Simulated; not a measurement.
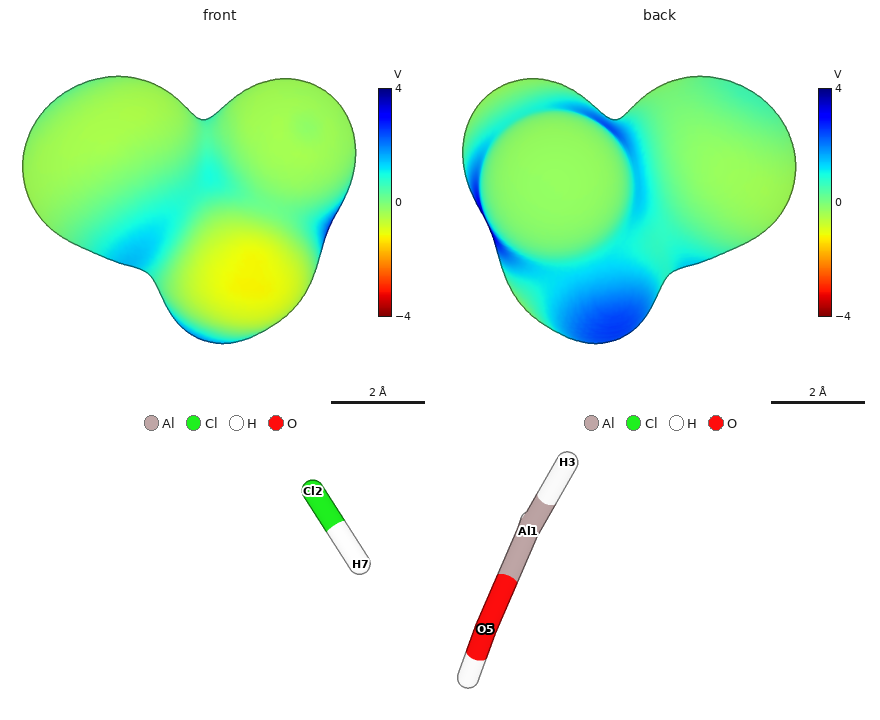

Figure. AlH$_{3}$O···HCl. The molecular electrostatic potential painted on the density surface at 0.002 e/bohr³, seen from the front and from behind; the colour scale runs from red (negative) to blue (positive). The bare structure is drawn below in the same view.

Not at a stationary point (largest force 0.9 eV/Å).

Method: RKS BLYP/def2-TZVP.

```csv
atom,x (Å),y (Å),z (Å)
Al,0.0125,-0.4169,-0.4800
Cl,-0.0096,-0.0950,2.9340
H,1.3983,0.3187,-0.6275
H,-1.3897,0.1126,-0.9929
O,0.1135,-2.0329,0.2167
H,-0.6754,-2.5934,0.2259
H,0.2401,-1.2315,2.2680
```

**Where is the surface potential most negative and most positive?**

The most negative region (about −1.2 V, or −28 kcal/mol for a unit charge) lies over O5, the most positive (about +3.3 V, or +76 kcal/mol for a unit charge) over Al1. Cl2 shows a σ-hole: about +0.6 V, or +14 kcal/mol for a unit charge at the tip opposite its bond, against about −0.2 V on its flanks. O5 is a likely acceptor of a hydrogen bond.

The BLYP/def2-TZVP relaxation behind this (7 atoms in its input) took 7.2 s on 4 threads of AMD EPYC 7B13 (Zen 3), with a peak memory of 0.22 GiB. The command was `dft run input.yaml --threads 4 --pin off --max-ram 5120MiB --backend cpu --events-out ev --progress --plain --runs-dir out`. The host was shared, and the program was a development build.
